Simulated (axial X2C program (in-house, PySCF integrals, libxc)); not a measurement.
Relativistic diatomic calculation, with input and output: LrH

LrH. The reference is closed-shell LrH; the roots are vertical excitation energies. The distance is the PBE0 minimum at charge 0. Computed at this level: EOM-EE-CCSD, two-component X2C with atomic mean-field Coulomb and Gaunt terms, Lr dyall-cv3z, H dyall-av3z (cores contracted) (axial X2C program (in-house, PySCF integrals, libxc)).

The input:
```
{"zs": [103, 1], "q": 0, "bas": ["dyall-cv3z", "dyall-av3z"], "r0": 1.93, "eom": "ee", "thr": -1.0, "nmax": 88}
```

The line is the task of a batch: nuclear charges, charge, bases, a first guess of the distance and further settings. This report covers the levels named above. The log is that of the reference distance 1.959 Å.

Hardware: 1 thread of Arm Neoverse V2, 24 GiB of memory available, shared host.

Launched within a batch (the task file carries these settings):
```bash
python <driver script> task.json out
```

The program's output:
```
two-component X2C + atomic mean field  HF
basis functions 241  fitting functions 1116  grid points 5070
iter        total energy     max residual
   1     -37643.396573367     2.64e+01
   2     -37644.609912039     2.91e+00
   3     -37644.713111483     1.02e+00
   4     -37644.718248675     1.64e-01
   5     -37644.718724548     1.66e-01
   6     -37644.719064420     6.97e-03
   7     -37644.719093049     4.83e-03
   8     -37644.719101842     8.29e-04
   9     -37644.719103657     1.24e-03
  10     -37644.719104667     7.79e-04
  11     -37644.719104999     2.00e-04
  12     -37644.719105038     1.26e-04
  13     -37644.719105048     5.25e-05
  14     -37644.719105049     6.98e-06
  15     -37644.719105050     1.53e-05
  16     -37644.719105050     1.06e-05
  17     -37644.719105050     1.29e-06
converged
one-electron -50906.07079251  Coulomb 13875.17788552  exact exchange -595.74372797  xc functional 0.00000000  nuclear repulsion 27.82299782  atomic mean-field constant -45.90546791
correlated 18  virtual 296  natural virtual 84  E(MP2) -0.728812376  MP2 remainder -0.163242379
iter   CCSD correlation   residual
   1     -0.504783258   1.41e-01
   2     -0.521362303   5.51e-02
   3     -0.521134615   2.38e-02
   4     -0.520624367   7.66e-03
   5     -0.520800302   3.48e-03
   6     -0.520830108   1.30e-03
   7     -0.520817844   5.68e-04
   8     -0.520825818   2.85e-04
   9     -0.520821913   1.66e-04
  10     -0.520823146   8.59e-05
  11     -0.520821941   4.26e-05
  12     -0.520821946   1.93e-05
(T) -0.008315762366119115  T1 0.0165  D1 0.0407  max T2 0.081
EOM-EE-CCSD roots
2*Omega      energy/Eh   energy/eV  one-particle weight
    0       0.06455797      1.7567      0.978
    0       0.06902180      1.8782      0.973
    0       0.10141983      2.7598      0.973
    0       0.11829184      3.2189      0.951
    0       0.11854544      3.2258      0.963
    2       0.07338533      1.9969      0.969
    2       0.08879639      2.4163      0.973
    2       0.10121366      2.7542      0.973
    2       0.11986919      3.2618      0.950
    4       0.08800399      2.3947      0.970
    4       0.10066124      2.7391      0.973
    4       0.11767949      3.2022      0.888
    6       0.10200354      2.7757      0.975
```

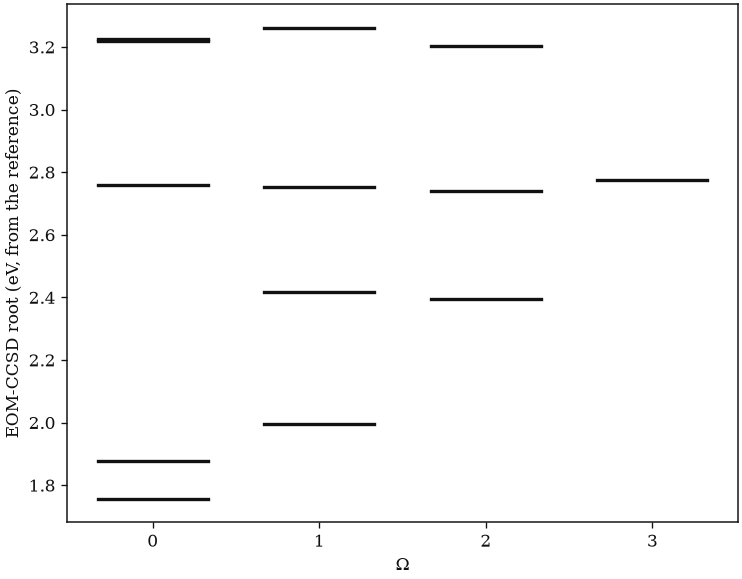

EOM-CCSD roots by Ω at 1.96 Å. The lowest has Ω = 0 and lies at 1.757 eV, with one-particle weight 0.98.

Key numbers:

```tsv
quantity	value
outcome	converged
HF energy of the reference LrH	−37644.71911 hartree
MP2 energy of the reference LrH	−37645.44792 hartree
CCSD energy of the reference LrH (with the MP2 share of the virtual spinors left out of the coupled-cluster step)	−37645.40317 hartree
CCSD(T) energy of the reference LrH	−37645.41149 hartree
T1 diagnostic (spinor form; for a closed shell √2 times the usual value)	0.016
wall time	51 s
peak memory	1 GiB
```
